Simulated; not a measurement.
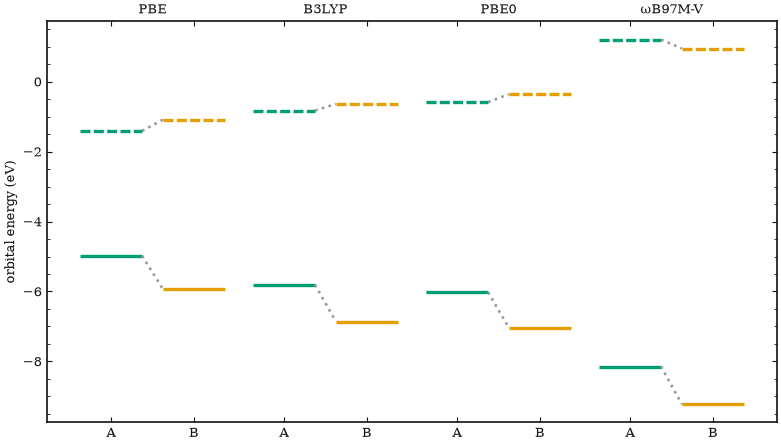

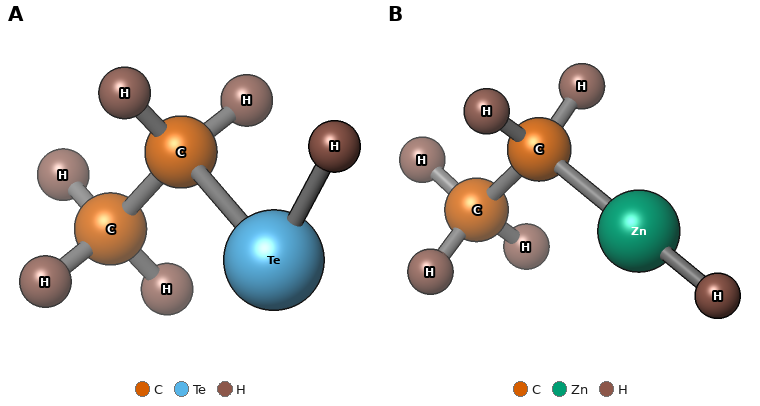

One change: A, C₂H₆Te (SMILES CC[TeH]), becomes B, C₂H₆Zn (SMILES C[CH2][ZnH]). TeH on C is replaced by ZnH. HOMO (solid) and LUMO (dashed) computed in def2-TZVPP at PBE0-D4/def2-TZVP geometries, both minima by their frequencies, gas phase. Empty levels above zero depend strongly on the basis.

> What does the change do to HOMO and LUMO?

PBE: the HOMO falls by 0.94 eV, the LUMO rises by 0.33 eV, and the separation goes from 3.57 to 4.84 eV. B3LYP: the HOMO falls by 1.05 eV, the LUMO rises by 0.19 eV, and the separation goes from 4.98 to 6.22 eV. PBE0: the HOMO falls by 1.01 eV, the LUMO rises by 0.23 eV, and the separation goes from 5.44 to 6.68 eV. ωB97M-V: the HOMO falls by 1.08 eV, the LUMO falls by 0.26 eV, and the separation goes from 9.35 to 10.17 eV.

> Do the functionals agree on the effect?

Not on every direction; the HOMO shift lies between −1.08 and −0.94 eV and the LUMO shift between −0.26 and 0.33 eV, while the separations themselves differ by up to 5.8 eV between functionals.

Caveats: core potentials past krypton; spin-orbit coupling is left out, and with Te it can shift these values.
